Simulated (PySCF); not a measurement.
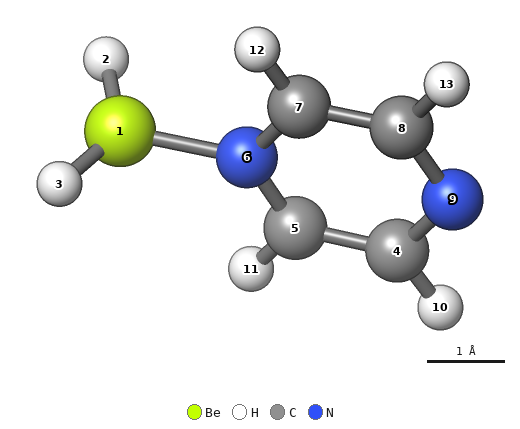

**Figure 1.** The starting structure (ball-and-stick view, seen at a tilt; atoms are numbered from 1 in the order of the input). Sticks mark near contacts. Bond lengths as drawn: Be–H 1.28 to 1.34 Å, Be–N 1.70 Å, C–C 1.38 Å, C–H 1.07 to 1.10 Å and C–N 1.31 to 1.35 Å.

# C4H6BeN2: geometry relaxation

The run: geometry relaxation of C4H6BeN2. Method and program: PBE0-D3(BJ)/def2-SVP geometry optimisation, gas phase (PySCF 2.14.0).

Input
```
{"job": {"xc": "PBE0", "basis": "def2-SVP", "d3": "d3bj", "grid": 2, "kind": "geom", "shake": 0.01}, "charge": 0, "multiplicity": 1, "parts": [{"atoms": "0-2", "charge": 0, "multiplicity": 1}, {"atoms": "3-12", "charge": 0, "multiplicity": 1}]}
Be     0.689316    -0.127843    -0.008833
H     -0.446568     0.372511    -0.523604
H      1.929775     0.099782    -0.211560
C      0.013999    -1.950857     3.413787
C      0.217242    -0.979805     2.453980
N      0.365744    -1.288806     1.189650
C      0.293090    -2.569008     0.852840
C      0.058745    -3.536057     1.805262
N     -0.108876    -3.227727     3.108937
H     -0.148580    -1.716464     4.473507
H      0.285169     0.073362     2.710564
H      0.418172    -2.786029    -0.188032
H     -0.059019    -4.578846     1.545392
```

The first line tells a small driver script what to run in PySCF; the rest is the geometry in Å.

Run on 1 CPU thread, shared host.

Command:
```bash
OMP_NUM_THREADS=1 python <driver script> task.json out
```

Log
```
step   0  E = -279.71092417  max force = 0.028742
step   1  E = -279.71760312  max force = 0.004921
step   2  E = -279.71786950  max force = 0.004333
step   3  E = -279.71791823  max force = 0.004984
step   4  E = -279.71792974  max force = 0.004717
step   5  E = -279.71800885  max force = 0.000877
step   6  E = -279.71802117  max force = 0.000335
optimisation converged
```

Trajectory as extended XYZ (Å, eV, eV/Å), 7 frames, from step=0 to step=6
```
13
Properties=species:S:1:pos:R:3:forces:R:3 step=0 energy=-7611.32193
Be    0.6893   -0.1278   -0.0088   -1.0549   0.3247  -0.1895
H    -0.4466    0.3725   -0.5236   -0.3947   0.0937  -0.1377
H     1.9298    0.0998   -0.2116    1.4780   0.1369  -0.1540
C     0.0140   -1.9509    3.4138   -0.6404  -0.3471   0.8438
C     0.2172   -0.9798    2.4540    0.1978   0.9539   0.8614
N     0.3657   -1.2888    1.1897    0.1664  -0.1785  -0.4106
C     0.2931   -2.5690    0.8528   -0.0145  -0.2985   0.0959
C     0.0587   -3.5361    1.8053   -0.4336   0.1048   1.1811
N    -0.1089   -3.2277    3.1089    0.3612  -0.5681  -1.0618
H    -0.1486   -1.7165    4.4735    0.1904   0.3145  -0.1274
H     0.2852    0.0734    2.7106   -0.0192   0.2673   0.1470
H     0.4182   -2.7860   -0.1880    0.0872  -0.3752  -0.8138
H    -0.0590   -4.5789    1.5454    0.0763  -0.4283  -0.2342
13
Properties=species:S:1:pos:R:3:forces:R:3 step=1 energy=-7611.50367
Be    0.6629    0.0265   -0.1051    0.1223  -0.2030  -0.0901
H    -0.5338    0.5102   -0.5661    0.0018  -0.0027   0.0607
H     2.0135    0.2246   -0.2787   -0.0820   0.0117   0.0445
C    -0.0477   -1.9477    3.3117    0.1355   0.0415  -0.0556
C     0.2206   -0.9715    2.3553   -0.0569  -0.2076  -0.0223
N     0.3859   -1.3091    1.0728   -0.0925   0.0825  -0.0650
C     0.2872   -2.6019    0.7454    0.0221   0.1802  -0.0487
C     0.0240   -3.5573    1.7245    0.0762  -0.1127  -0.2530
N    -0.1354   -3.2374    2.9989   -0.1029   0.1082   0.2476
H    -0.1776   -1.6608    4.3584   -0.0324  -0.0408   0.0665
H     0.2957    0.0869    2.6133    0.0064   0.0552   0.0117
H     0.4161   -2.8736   -0.3077    0.0034   0.0574   0.0709
H    -0.0522   -4.6150    1.4476   -0.0009   0.0301   0.0329
13
Properties=species:S:1:pos:R:3:forces:R:3 step=2 energy=-7611.51092
Be    0.6671    0.0060   -0.1277    0.0452  -0.0905   0.0221
H    -0.5294    0.4914   -0.5829   -0.0012   0.0042   0.0041
H     2.0163    0.1973   -0.2849   -0.0318   0.0015  -0.0008
C    -0.0412   -1.9515    3.3225   -0.0045  -0.0294  -0.1497
C     0.2113   -0.9742    2.3639    0.0373   0.2228   0.0656
N     0.3739   -1.2912    1.0759   -0.0880  -0.0267   0.1909
C     0.2827   -2.5810    0.7491    0.0379  -0.0691  -0.1567
C     0.0271   -3.5487    1.7188    0.0103   0.0525  -0.0284
N    -0.1372   -3.2372    2.9993    0.0117  -0.0542   0.0615
H    -0.1718   -1.6760    4.3739    0.0028  -0.0045  -0.0132
H     0.2859    0.0839    2.6301   -0.0060   0.0026   0.0052
H     0.4182   -2.8411   -0.3038   -0.0042  -0.0203  -0.0119
H    -0.0436   -4.6041    1.4362   -0.0096   0.0112   0.0112
13
Properties=species:S:1:pos:R:3:forces:R:3 step=3 energy=-7611.51225
Be    0.6691   -0.0128   -0.1315   -0.0181  -0.0237   0.0548
H    -0.5251    0.4785   -0.5847   -0.0045   0.0123  -0.0281
H     2.0163    0.1720   -0.2814    0.0157  -0.0011  -0.0242
C    -0.0359   -1.9518    3.3145   -0.0962   0.0627   0.2563
C     0.2054   -0.9579    2.3712    0.0344  -0.1195  -0.0903
N     0.3627   -1.2839    1.0845    0.0019   0.1148   0.0669
C     0.2790   -2.5722    0.7500    0.0246  -0.0695  -0.0706
C     0.0310   -3.5471    1.7136   -0.0200   0.0990   0.0518
N    -0.1315   -3.2383    2.9968    0.0663  -0.0103  -0.1329
H    -0.1665   -1.6870    4.3692    0.0141   0.0189  -0.0127
H     0.2770    0.1000    2.6427   -0.0109  -0.0495  -0.0239
H     0.4161   -2.8243   -0.3038   -0.0038  -0.0217  -0.0419
H    -0.0382   -4.6013    1.4292   -0.0034  -0.0123  -0.0053
13
Properties=species:S:1:pos:R:3:forces:R:3 step=4 energy=-7611.51256
Be    0.6694   -0.0163   -0.1263   -0.0298   0.0038   0.0404
H    -0.5216    0.4817   -0.5826   -0.0027   0.0061  -0.0220
H     2.0160    0.1662   -0.2809    0.0234  -0.0061  -0.0198
C    -0.0383   -1.9501    3.3242   -0.0119  -0.0161   0.0020
C     0.2027   -0.9645    2.3721    0.0106   0.0007  -0.0598
N     0.3599   -1.2876    1.0847    0.0403   0.1427  -0.0398
C     0.2797   -2.5736    0.7374   -0.0270   0.0555   0.2426
C     0.0344   -3.5369    1.7122   -0.0254  -0.1884  -0.0094
N    -0.1242   -3.2353    2.9976    0.0182   0.0278  -0.0979
H    -0.1673   -1.6836    4.3783    0.0080   0.0055  -0.0133
H     0.2714    0.0940    2.6390   -0.0040  -0.0094  -0.0196
H     0.4135   -2.8282   -0.3171   -0.0034   0.0081   0.0017
H    -0.0362   -4.5921    1.4317    0.0037  -0.0301  -0.0050
13
Properties=species:S:1:pos:R:3:forces:R:3 step=5 energy=-7611.51472
Be    0.6695   -0.0162   -0.1292   -0.0226   0.0096   0.0341
H    -0.5203    0.4823   -0.5889   -0.0009   0.0006  -0.0157
H     2.0166    0.1653   -0.2867    0.0154  -0.0098  -0.0152
C    -0.0385   -1.9512    3.3239   -0.0076  -0.0426  -0.0247
C     0.2025   -0.9630    2.3739    0.0014   0.0081  -0.0038
N     0.3600   -1.2832    1.0869    0.0222   0.0333  -0.0133
C     0.2790   -2.5708    0.7443   -0.0035   0.0023   0.0451
C     0.0341   -3.5415    1.7120   -0.0103  -0.0238   0.0124
N    -0.1239   -3.2369    2.9960    0.0020   0.0187  -0.0062
H    -0.1674   -1.6857    4.3781    0.0056   0.0012  -0.0052
H     0.2707    0.0946    2.6422   -0.0043   0.0033  -0.0053
H     0.4129   -2.8235   -0.3109   -0.0029   0.0049  -0.0014
H    -0.0359   -4.5964    1.4288    0.0054  -0.0057  -0.0010
13
Properties=species:S:1:pos:R:3:forces:R:3 step=6 energy=-7611.51505
Be    0.6692   -0.0153   -0.1295   -0.0099   0.0029   0.0131
H    -0.5190    0.4839   -0.5937    0.0015  -0.0006  -0.0032
H     2.0173    0.1585   -0.2957    0.0041  -0.0080  -0.0065
C    -0.0394   -1.9533    3.3241   -0.0019  -0.0018   0.0090
C     0.2016   -0.9626    2.3762   -0.0026   0.0062   0.0039
N     0.3604   -1.2800    1.0889    0.0006   0.0003   0.0042
C     0.2789   -2.5680    0.7473    0.0066  -0.0085  -0.0100
C     0.0345   -3.5414    1.7127    0.0007  -0.0110  -0.0172
N    -0.1238   -3.2387    2.9965    0.0019   0.0157   0.0037
H    -0.1676   -1.6887    4.3783    0.0002   0.0043   0.0019
H     0.2676    0.0948    2.6461   -0.0014   0.0000   0.0028
H     0.4123   -2.8192   -0.3084   -0.0003  -0.0005   0.0015
H    -0.0326   -4.5961    1.4275    0.0005   0.0012  -0.0032
```

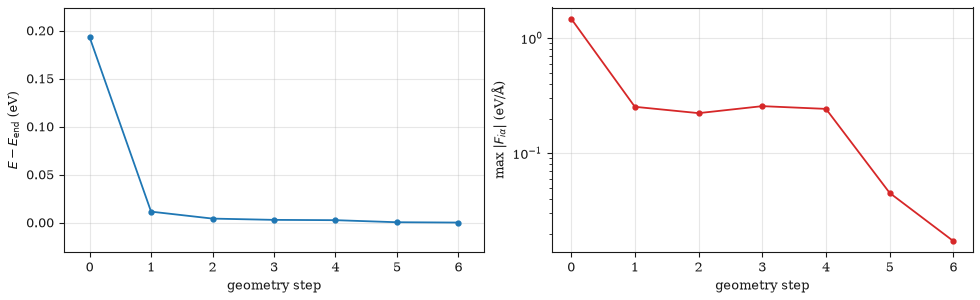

**Figure 2.** Progress of the relaxation, step by step (steps are counted from 0).

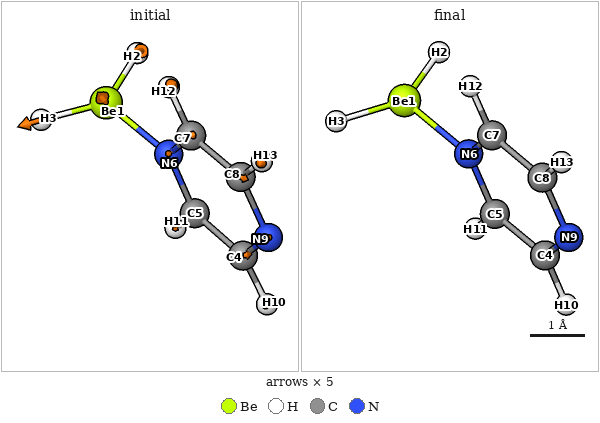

**Figure 3.** Before (left) and after (right) the relaxation, at one scale (ball-and-stick view, seen at a tilt). The orange arrows give the displacements, magnified 5 times. H3 moves most after the best rigid fit: 0.098 Å. By element the largest moves are H 0.098 Å, Be 0.086 Å, C 0.037 Å, N 0.020 Å. Distances before and after: Be1–H3 1.277 → 1.369 Å, Be1–N6 1.700 → 1.783 Å, Be1–H2 1.344 → 1.370 Å, C5–N6 1.310 → 1.335 Å. Among the angles that change: H2–Be1–H3 133.9° → 140.0°, H3–Be1–N6 114.7° → 110.1°, N9–C4–H10 114.6° → 117.6°. After 6 geometry steps the energy has fallen by 0.193 eV. Largest force component: 1.5 eV/Å at the start, 0.017 eV/Å at the end. (Atoms are counted from 1 in the order of the input.)

Key numbers

- outcome: converged
- total energy: −279.718021 hartree
- dipole moment: 4.61 D
- point group: C2
- wall time: 1.8 min
- peak memory: 0.59 GiB

Hardware: one thread of Arm Neoverse N1. The machine was shared with other jobs.
